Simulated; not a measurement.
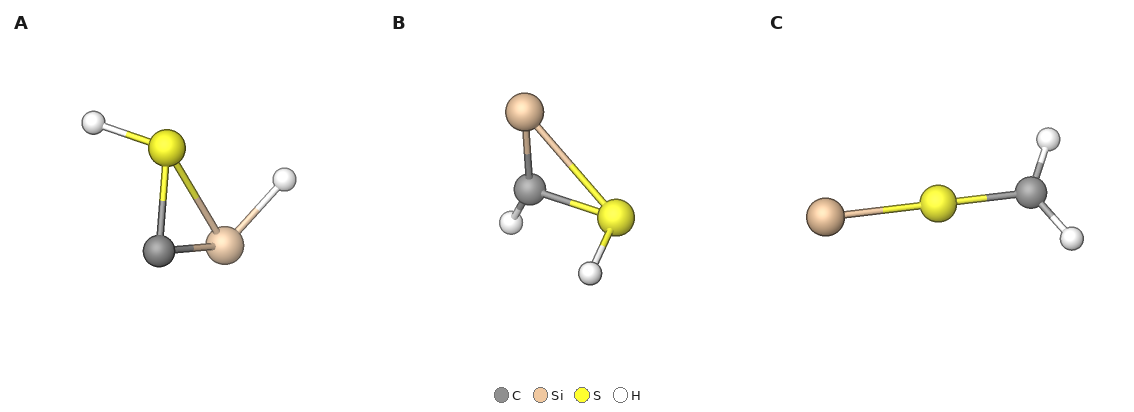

3 stationary structures of one formula. Geometries: PBE-D4/def2-SVP. Electronic energies: PBE-D4/def2-SVP, without zero-point energy. No frequency run is at hand to confirm each as a minimum.

Which is lowest in energy, and by how much?

B is lowest (C1); C lies 21.6 kcal/mol above it, A lies 65.3 kcal/mol above it (C1).

Time and hardware: 3 timed runs behind this (inputs of 5 atoms) took 4.7 to 26 s of wall time each, on 2 threads of Arm Neoverse N1 or Arm Neoverse V1. The hosts were shared with other jobs. The program was a development build.
